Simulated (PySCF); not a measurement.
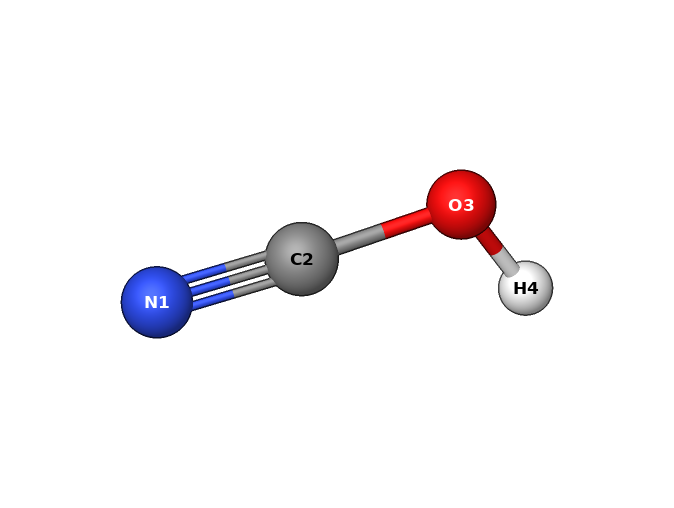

Numbered structure. The geometry was computed by an optimisation with PBE0-D3(BJ)/def2-SVP. No frequency run is at hand to confirm it as a minimum.

List the bonds and their lengths.

| bond | length (Å) | order |
| --- | --- | --- |
| N1–C2 | 1.160 | triple |
| C2–O3 | 1.290 | single |
| O3–H4 | 0.968 | single |

Cost: the PBE0-D3(BJ)/def2-SVP geometry optimisation behind this (4 atoms in its input) took 12 s of wall time on one thread of Intel Xeon at 2.5 GHz, with a peak memory of 0.26 GiB. The host was shared with other jobs.
